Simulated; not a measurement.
# Run report: CsO3, single-point calculation

The run: single-point calculation of CsO3 (Pm-3m, 4 atoms in the cell). Method and program: DFT PBE, scalar-relativistic, plane waves, PAW, no spin polarisation.

The structure was made by swapping elements on the sites of another compound; it need not be a known phase. It belongs to a series of runs on one base structure; here: ReO3 type (Pm-3m, No. 221).

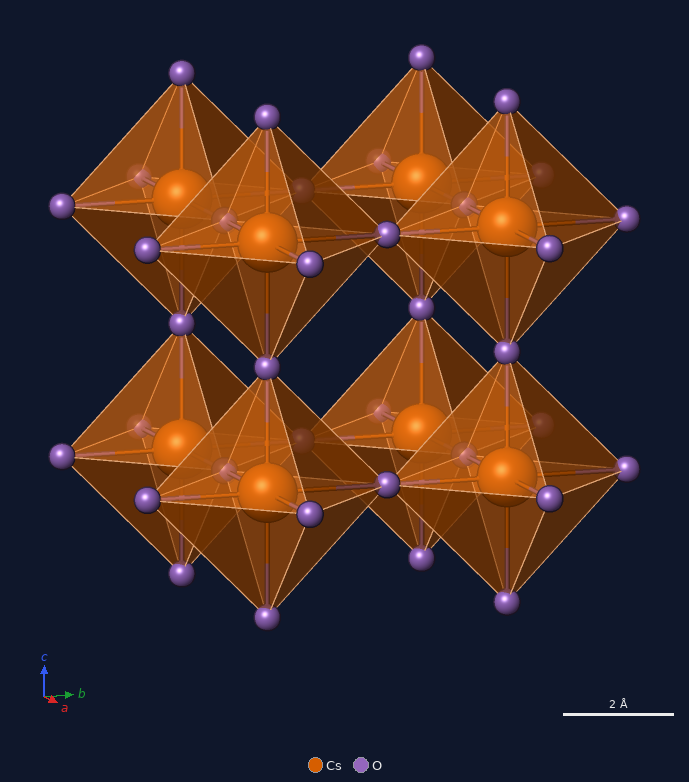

The structure (polyhedral view of the cell of the calculation, seen slightly off an axis; polyhedra are completed across the faces of the cell).

### Input file
```yaml
crystal:
  lattice:
    - [4.6312338021, 0.0, 0.0]
    - [0.0, 4.6312338021, 0.0]
    - [0.0, 0.0, 4.6312338021]
  atoms:
    - { symbol: Cs, position: [0.0, 0.0, 0.0] }
    - { symbol: O, position: [0.5, 0.0, 0.0] }
    - { symbol: O, position: [0.0, 0.5, 0.0] }
    - { symbol: O, position: [0.0, 0.0, 0.5] }
basis:
  ecutwfc: 420
kpoints:
  mp_grid: { grid: [4, 4, 4] }
hamiltonian:
  xc: pbe
scf:
  occupations: { method: gaussian, width: 0.1 }
  lower_state_search: "off"
output:
  forces: true
  stress: true
  eigenvalues: true
```

Hardware: 1 thread of Intel Xeon (Granite Rapids), 192 GiB of memory available, shared host.

Launch command:
```bash
dft run input.yaml --threads 1 --pin off --max-ram 2560MiB --backend cpu --events-out ev --progress --plain --runs-dir out
```

### What the program printed
```
Engine: dft, x86_64-unknown-linux-gnu
Pseudopotentials: kind: paw
Pseudopotential: Cs, paw, valence charge 9, recommended cutoff 420 eV (normal), Cs.paw
Pseudopotential: O, paw, valence charge 6, recommended cutoff 420 eV (normal), O.paw
Functional definition: PBE
  parameter kappa = 0.804
  parameter beta = 0.06672455060314922
  exchange = pbe_x(kappa = kappa, mu = beta*pi^2/3)
  correlation = pbe_c(beta = beta)
Crystal: 4 atoms, lattice volume = 99.332 Å³
Basis set: ecut = 420 eV, 1935 PW (Γ), exchange–correlation on 64×64×64 points (8 copies of the dense FFT grid, shifted against one another)
Bands: 18, of which v1, the nominal top of the filled ones, is band 14 counted from 1 (13 counted from 0)
Symmetry: 48 space group operations
Space group: Pm-3m (ITA 221), of the structure as read, at distance tolerance 4.6e-5 Å
k-points: 10 of 64
Non-local potential: Cs, projectors of the file, l = 0: 3, l = 1: 2, l = 2: 2, l = 3: 2
Non-local potential: O, projectors of the file, l = 0: 2, l = 1: 2, l = 2: 1
PAW form: soft (Blöchl's): semilocal exchange-correlation on the pseudo side does not see the compensation charge
PAW one-centre angular grid: Cs, 194 points (default); XC on 64 Gauss nodes
PAW one-centre angular grid: O, 110 points (default); XC on 64 Gauss nodes
Initial density: superposition of atomic densities (neutral atoms: chi_scale 0, normalization atom), corrected by the library's trained network
Initial wavefunctions: pseudopotential atomic-orbital guess
Functional: x = pbe(κ = 0.804, μ = 0.2195149727645171), c = pbe(β = 0.06672455060314922)
SCF iter   1: F=—  HF=-7360.620438 eV  |F-HF|=—  |Δ(HF+E_count)|=         —  Δρ=2.86e-2  dr2=4.35e-1  ethr=1.77e-3  ⟨swp⟩=6.0  Hψ=1021  notcnv=0
preconditioner: auto → LDOS  [metal: Δε(μ)=0.045 eV  Ē_g=11.632 eV  σ=0.100 eV  W_gap=0.25  n_scr=18 (ndim 8)  ℏωp=19.4 eV  f_vac=0.309  D(μ)=7.05/eV (n_scr^D=80)  β→1.0]
SCF iter   2: F=—  HF=-7360.529438 eV  |F-HF|=—  |Δ(HF+E_count)|=   9.10e-2  Δρ=1.07e-2  dr2=3.22e-2  ethr=1.61e-3  ⟨swp⟩=3.5  Hψ=425  notcnv=0  defer=4
SCF iter   3: F=—  HF=-7360.525949 eV  |F-HF|=—  |Δ(HF+E_count)|=   3.49e-3  Δρ=1.06e-3  dr2=5.94e-4  ethr=1.19e-4  ⟨swp⟩=3.0  Hψ=324  notcnv=0  defer=4
SCF iter   4: F=—  HF=-7360.526289 eV  |F-HF|=—  |Δ(HF+E_count)|=   3.40e-4  Δρ=2.48e-4  dr2=4.12e-5  ethr=2.20e-6  ⟨swp⟩=2.1  Hψ=332  notcnv=0  defer=4
SCF iter   5: F=—  HF=-7360.526104 eV  |F-HF|=—  |Δ(HF+E_count)|=   1.85e-4  Δρ=4.26e-5  dr2=1.86e-6  ethr=1.53e-7  ⟨swp⟩=2.5  Hψ=312  notcnv=0  defer=4
SCF iter   6: F=-7360.526104 eV  HF=-7360.526104 eV  |F-HF|=1.91e-8  |Δ(HF+E_count)|=   4.33e-7  Δρ=9.35e-6  dr2=6.47e-8  ethr=3.70e-10  ⟨swp⟩=8.5  Hψ=983  notcnv=0
SCF 1 converged in 6 iterations: F = -7360.526104 eV  dr2 = 6.47e-8
  greatest PAW one-centre occupation: 0.938 electrons in one spin orbital (limit 2), on the Cs atom at site 0 (counted from 0), in its partial waves of l = 0
```

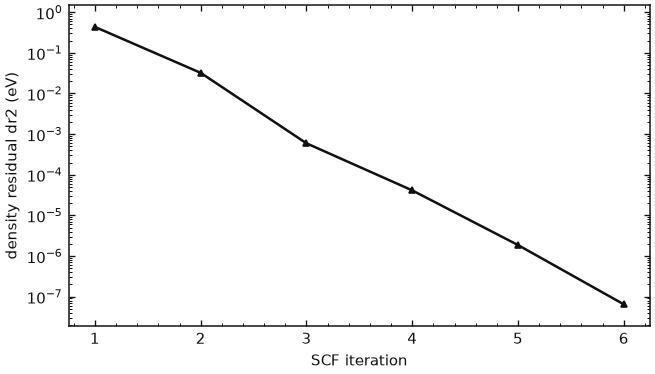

Convergence of the self-consistent field: density residual dr2 against the SCF iteration. The residual falls at every step.

```
SCF converged after 6 iterations
Free energy (F): -7360.526104 eV
Harris-Foulkes:  -7360.526104 eV  (|F-HF|=1.91e-8)
Internal energy: -7360.492179 eV  (E = F + TS)
E sigma→0 (E₀):  -7360.509141 eV
Entropy (-TS):   -0.033926 eV (-8.481 meV/atom)
Fermi energy:    -0.321829 eV
--- Per-component energies (eV) ---
  E_band       = -196.098618
  E_kinetic    = 648.659897
  E_local      = -1867.309067  (includes V_loc(G=0)·N_el)
  E_nonlocal   = 177.079485
  E_hartree    = 684.073978
  E_xc         = -388.602573
  E_vxc        = -399.901015  (∫ρ·V_xc dr)
  E_paw        = -5536.804525  (= ΣΔE_a)
  E_vpaw       = -122.794315  (= ΣTr[D̂ρ^β])
  E_aug_tail   = 0.006818  (compensation charges beyond the density's cutoff)
  E_ewald      = -1077.596192
  E_smearing   = -0.033926  (= −TS)
  E_closure    = -0.000000  (closes the sum)
  Σ components = -7360.526104   (vs F -7360.526104, Δ=0.00e0)
--- Forces (eV/Å), atoms counted from 1 ---
  atom   1  Cs    -0.00000000    -0.00000000     0.00000000
  atom   2  O      0.00000000    -0.00000000    -0.00000000
  atom   3  O      0.00000000     0.00000000     0.00000000
  atom   4  O      0.00000000    -0.00000000     0.00000000
  max |Σ_I F_I| component: 2.12e-29 eV/Å
--- Stress (GPa, compression-positive) ---
       -7.147395       0.000000       0.000000
       -0.000000      -7.147395       0.000000
        0.000000      -0.000000      -7.147395
  P = ⅓ Tr σ = -7.1474 GPa (-71.474 kbar)
--- Band table (eV; the first three rows and the last of 10) ---
  k-point 0: bands = ["-21.1516", "-16.1383", "-16.1383", "-14.7474", "-8.5018", "-8.5018", "-8.5018", "-0.9213", "-0.9213", "-0.9213", "-0.7600", "-0.7600", "-0.7600", "1.7408", "1.7408", "1.7408", "6.5669", "8.8778"]
  k-point 1: bands = ["-21.0538", "-16.3538", "-16.1368", "-15.0298", "-8.4718", "-8.4718", "-7.2756", "-1.1686", "-0.9742", "-0.9742", "-0.8175", "-0.8175", "-0.8006", "0.3924", "1.6505", "1.6505", "7.1644", "8.9574"]
  k-point 2: bands = ["-20.9465", "-16.6241", "-16.1354", "-15.1969", "-8.4412", "-8.4412", "-5.5592", "-2.2591", "-1.0653", "-1.0653", "-0.8399", "-0.8382", "-0.8382", "-0.5547", "1.5750", "1.5750", "8.3633", "9.0427"]
  k-point 9: bands = ["-20.4488", "-16.6126", "-16.6126", "-16.6126", "-5.2656", "-5.2656", "-5.2656", "-2.8465", "-2.8465", "-1.8462", "-1.8462", "-1.8462", "-1.0110", "-0.2890", "-0.2890", "-0.2890", "9.1944", "10.2833"]
```

### Summary

| quantity | value |
| --- | --- |
| outcome | converged |
| space group (tolerance 0.01 Å) | Pm-3m (221) |
| electrons treated | 27 |
| free energy | −7360.5261 eV |
| Fermi energy | −0.322 eV |
| gap on the k-point mesh | none (metallic) |
| pressure | −7.15 GPa |
| largest force (length of the vector) | under 0.001 eV/Å |
| wall time | 0.74 s |
| peak memory | 0.37 GiB |

### Notes

The cell holds an odd number of electrons but the run has no spin polarisation, so it comes out as a metal. The cell is under a tension of 7.1 GPa at this level, so it is not at its equilibrium volume.
